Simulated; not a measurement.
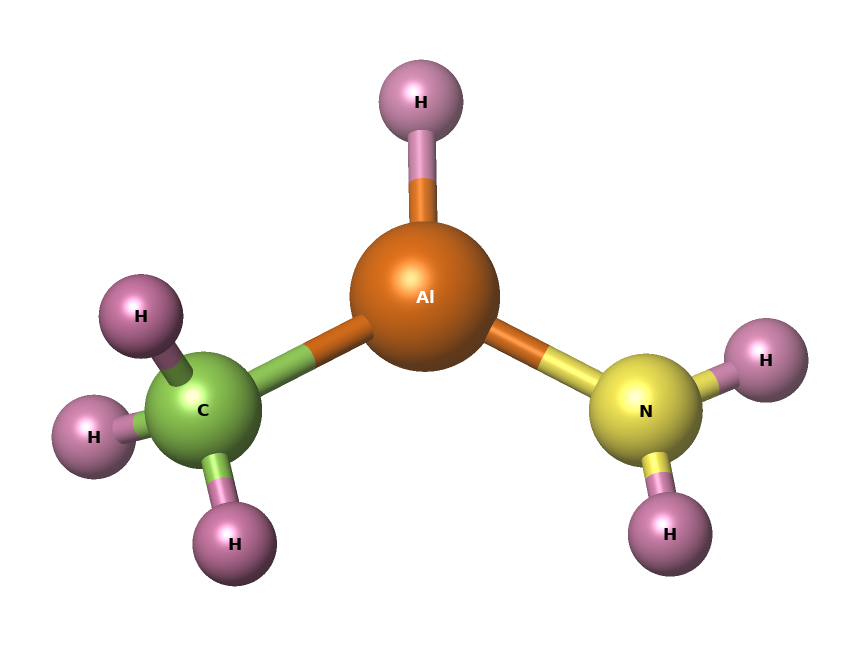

Every bond is drawn as one stick, whatever its order.

Give the formula.

Answer. CH₆AlN, 9 atoms: 1 carbon, 6 hydrogen, 1 aluminium and 1 nitrogen.

How many bonds of each kind are drawn?

Answer. 3 C–H, 2 N–H, 1 C–Al, 1 Al–H, 1 Al–N. Sticks follow a distance rule.

More results for the same structure follow; atom numbers are the same in all pictures, views and colours differ. The geometry was computed by an optimisation with PBE0-D4/def2-TZVP.

### Shape

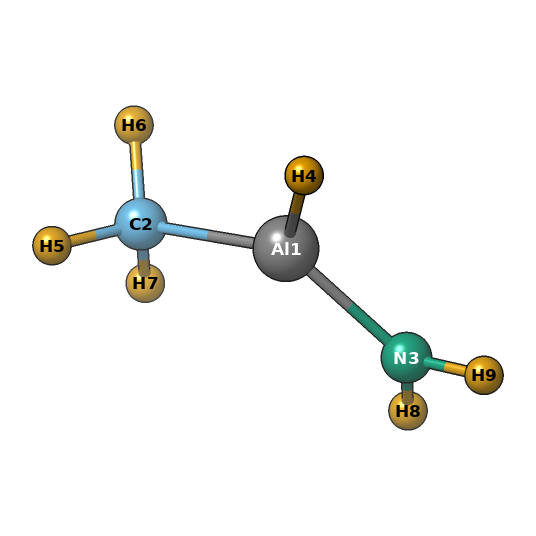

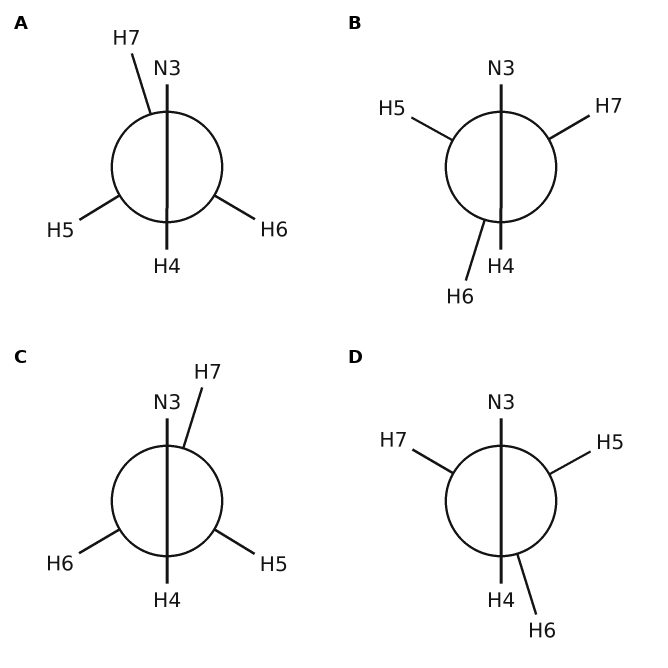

Depth is shown by fading: the farther an atom, the more it takes the colour of the background. Bonds that would overlap in a projection are set slightly apart.

Which Newman projection shows the view along Al1–C2, with Al1 in front?

Answer. C. The torsion angle N3–Al1–C2–H5 is 121°, anticlinal.

### Electronic properties

Properties computed with RKS BHLYP-D4/def2-TZVPP.

Give the dispersion correction at this level.

Answer. −14.4 kJ/mol.

### Vibrations

Harmonic vibrations computed with RKS PBE0-D4/def2-TZVP at a stationary point of the same level.

List the wavenumbers.

Answer. 21 modes: 47, 185, 336, 434, 511, 512, 607, 669, 723, 742, 842, 1221, 1441, 1443, 1569, 1917, 3037, 3111, 3127, 3606, 3697 cm⁻¹.

### Charges

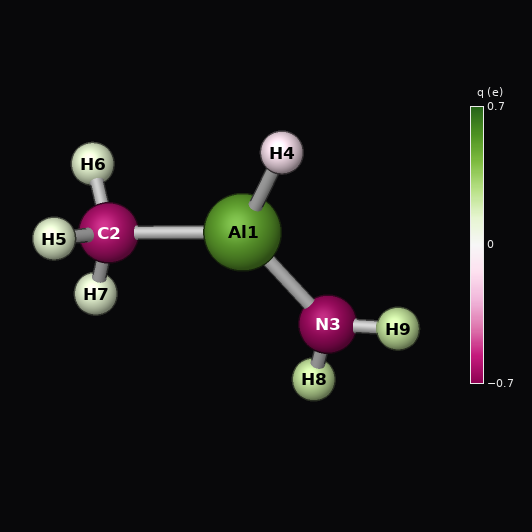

Atoms are coloured by their Mulliken charges. Method: RKS PBE0-D4/def2-TZVP.

Which atom carries the highest charge (most positive or least negative)?

Answer. Al1 (0.51 e).

And the lowest?

Answer. N3 (−0.66 e).

List the Mulliken charges.

```
atom  value (e)
 Al1       0.51
  C2      −0.62
  N3      −0.66
  H4      −0.12
  H5       0.14
  H6       0.14
  H7       0.14
  H8       0.23
  H9       0.23
```

Mulliken values depend strongly on the basis set and can even reverse the polarity of a bond.

Wall time of the runs with 9 atoms in the input: BHLYP-D4/def2-TZVPP, 4.4 s; PBE0-D4/def2-TZVP relaxation, 84 s; PBE0-D4/def2-TZVP vibrational analysis, 95 s. They ran on 4 threads of Intel Xeon at 2.5 GHz. Launch command: `dft run in.yaml --threads 4 --pin off --events-out ev --progress --plain --max-ram 9574MiB`. The times give a sense of scale, and aren't a controlled comparison. The hosts were shared, and the program was a development build.
